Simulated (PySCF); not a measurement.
# C4H5O2 (SMILES [CH2]/C=C/C(=O)O) (doublet): what the fields show

```tsv
atom	x (Å)	y (Å)	z (Å)
C	-2.1722	-0.4339	0.1472
C	-0.8406	-0.6018	-0.0742
C	0.1100	0.3976	0.1032
C	1.5119	0.1518	-0.1501
O	1.9954	-0.8972	-0.5224
O	2.2728	1.2465	0.0742
H	-2.8732	-1.2349	-0.0040
H	-2.5672	0.5105	0.4819
H	-0.4676	-1.5611	-0.4100
H	-0.1660	1.3861	0.4345
H	3.2020	1.0391	-0.1063
```

Geometry: GFN2-xTB.

Level of theory: UKS B3LYP, pcH-1 on C H O, non-relativistic, mean-field spin-orbit, GIAO (PySCF).

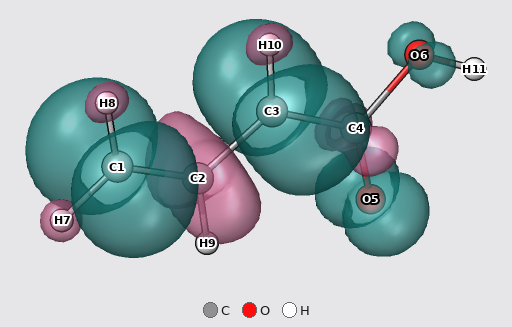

Figure 1. Isosurfaces of the spin density (α minus β) at +0.015 (teal) and −0.015 e/Å³ (pink), seen at a tilt.

Question: Where is the unpaired spin?

Answer: The unpaired spin (1 electron) lies mostly on C3 (about 0.4), C1 (about 0.4) and O5 (about 0.1), in electrons by Hirshfeld's partition.

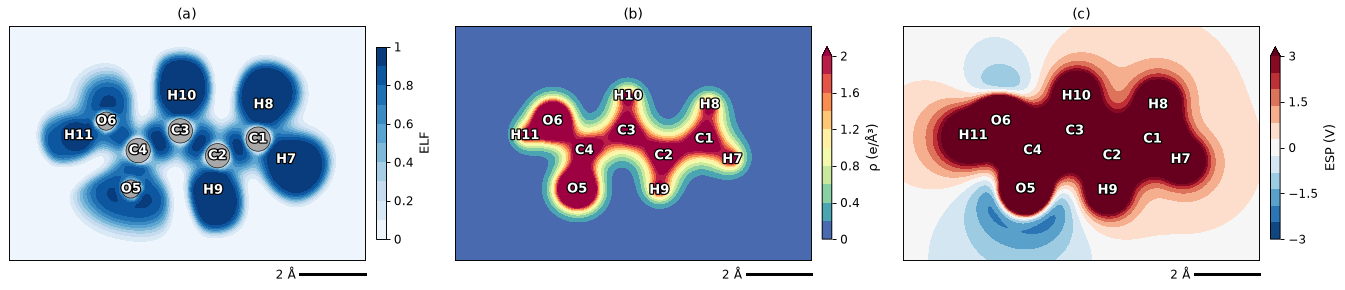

Figure 2. (a) electron localisation function; (b) electron density; (c) molecular electrostatic potential on the molecular plane. Grey discs cover the atomic cores in the ELF map.

Question: What do the fields say about this system?

Answer: The plane passes through C, O and H nuclei.
C–O (1.21 Å): the density is about 3.3 e/Å³ at the midpoint; the ELF peaks at about 0.85 between the atoms; a short, multiple covalent bond.
C–C (1.36 Å): ρ at the midpoint is about 2.2 e/Å³; the ELF peaks at about 0.95 between the atoms (a covalent bond).
O–H (0.97 Å): ρ is about 3.7 e/Å³ halfway; the ELF climbs to about 1 towards the hydrogen, as it does in any bond to H; an ordinary covalent bond to hydrogen.
C–O (1.35 Å): ρ is about 2.4 e/Å³ halfway, with its minimum of 2 e/Å³ about 0.5 Å from C; the ELF peaks at about 0.90 between the atoms, as expected for a shared but strongly polarised pair.
C–C (1.45 Å): ρ at the midpoint is about 1.9 e/Å³; the ELF peaks at about 0.95 between the atoms: localised, covalent bonding.
The ELF also peaks beside O5 and O6, away from the bonds: non-bonding electrons, paired or unpaired.
Outside the dense part of the molecule the potential is most negative (−2.1 V) near O5.

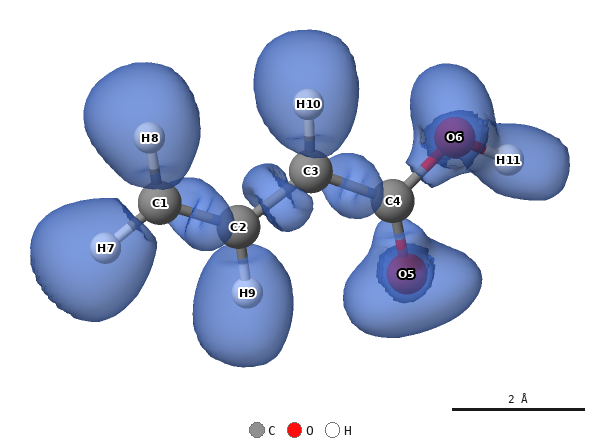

Figure 3. Isosurface of the ELF at 0.75 (blue), seen at a tilt. Only the valence region is drawn (cores and ρ < 0.01 e/Å³ removed).

Question: Where are the electrons localised?

Answer: The surface consists of three regions between bonded C–C atoms (shared pairs), four regions around hydrogen nuclei, one region on O in which the atom's valence shell and bonds are merged and one joined region spread over several atoms (H, O), in which their bonds and any lone pairs are merged.

The PySCF run behind this (11 atoms in its input) needed 24 s (wall time) on one thread of Intel Xeon at 2.6 GHz, with a peak memory of 0.68 GiB. The host was shared with other jobs, which can slow a run.
